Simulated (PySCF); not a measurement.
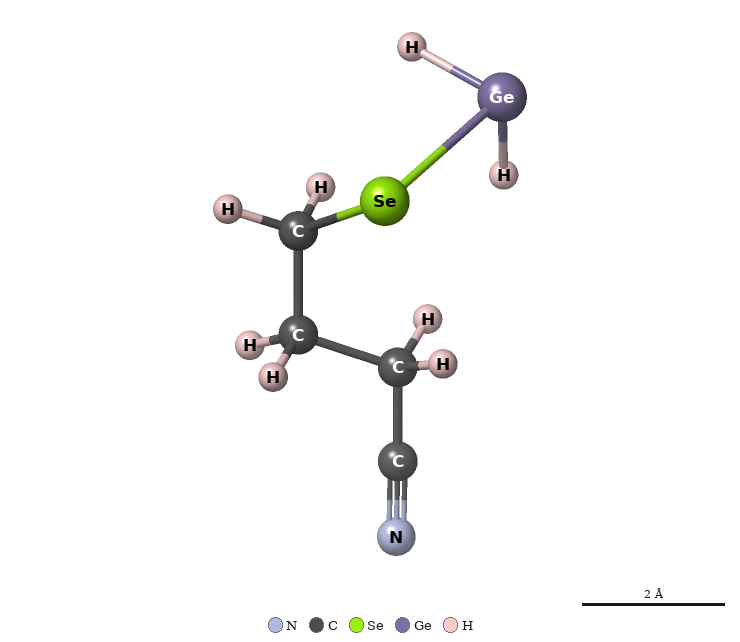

The picture shows a molecular structure as a ball-and-stick model. Double and triple bonds are drawn as two and three sticks.

The species has charge −1 and is a spin singlet. The computed structure is the end point of a GFN2-xTB optimisation. No frequency run is at hand to confirm it as a minimum.

Question: Give the formula.

Answer: C4H8GeNSe(-), 15 atoms: 4 carbon, 8 hydrogen, 1 germanium, 1 nitrogen and 1 selenium.

Question: Name some functional groups or characteristic bonds that it holds.

Answer: Among them: nitrile.

The parts below concern this one geometry. Atoms keep their numbers from picture to picture.

### Symmetry

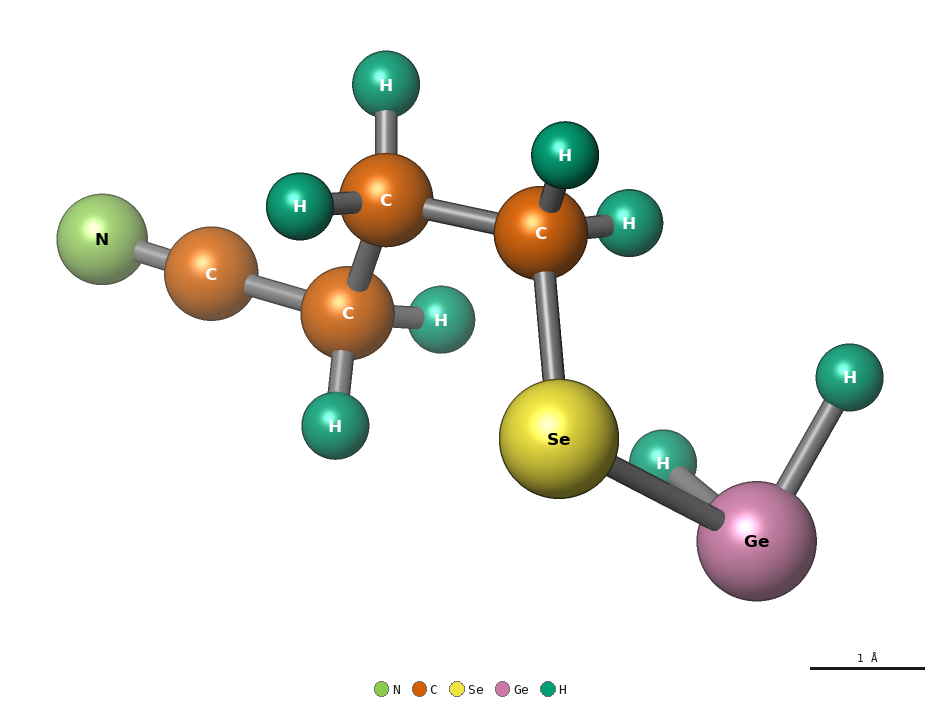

Depth is shown by fading: the farther an atom, the more it takes the colour of the background. No frequency run is at hand to confirm it as a minimum. Masses are those of the most abundant isotopes; constants are for the rigid equilibrium geometry.

Question: Classify the rotor and give the rotational constants (GHz).

Answer: An asymmetric top (C1): A = 1.73, B = 0.525, C = 0.440 GHz. Ray's parameter κ is −0.87, close to the prolate limit.

### Electronic properties

No frequency run is at hand to confirm it as a minimum. Level of theory: B3LYP/pcJ-1 (pcSseg-1 on Ge) (pcSseg-1 on Se), gas phase (PySCF 2.14.0).

Question: Estimate the HOMO energy (Kohn–Sham orbital).

Answer: −1.36 eV.

### Spin–spin coupling

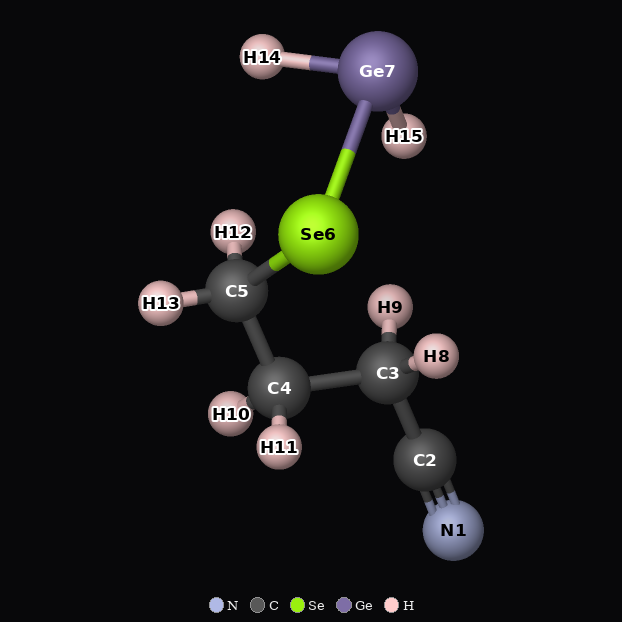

No frequency run is at hand to confirm it as a minimum. Method: B3LYP/pcJ-1 (pcSseg-1 on Ge) (pcSseg-1 on Se) indirect spin-spin coupling, non-relativistic, gas phase (PySCF 2.14.0). Isotopes: 13C, 1H, 15N.

Give the spin–spin coupling constants of these pairs, with the number of bonds between them: N1/C2, N1/C3, N1/H9, N1/H8, N1/C4.

```json
{"pair": "N1, C2", "bonds apart": "1", "J (Hz)": "−22.5"}
{"pair": "N1, C3", "bonds apart": "2", "J (Hz)": "2.8"}
{"pair": "N1, H9", "bonds apart": "3", "J (Hz)": "−1.7"}
{"pair": "N1, H8", "bonds apart": "3", "J (Hz)": "−1.8"}
{"pair": "N1, C4", "bonds apart": "3", "J (Hz)": "−0.6"}
```

### Quadrupole coupling

No frequency run is at hand to confirm it as a minimum. Electric field gradients from the ground-state density, B3LYP/pcJ-1 (pcSseg-1 on Ge) (pcSseg-1 on Se) (PySCF 2.14.0), non-relativistic apart from any core potentials.

Give the largest field-gradient component, the quadrupole coupling constant and the asymmetry for 14N at N1 (Q = 20.44 mb), 73Ge at Ge7 (Q = −196 mb), 2H at H8 (Q = 2.86 mb), 2H at H9 (Q = 2.86 mb).

```
atom  V_zz (a.u.)  e²qQ/h (MHz)     η
  N1       −0.892         −4.29  0.04
 Ge7       −2.130          98.1  0.99
  H8        0.275         0.185  0.03
  H9        0.277         0.186  0.06
```

The geometry is semi-empirical. Around Ge, Se such bond lengths and angles can be off by a tenth of an ångström or more and by several degrees, and values that hang on the shape move with them.

Run time: the PySCF run behind this (15 atoms in its input) took 3.8 min (wall time) on one thread (processor not recorded).
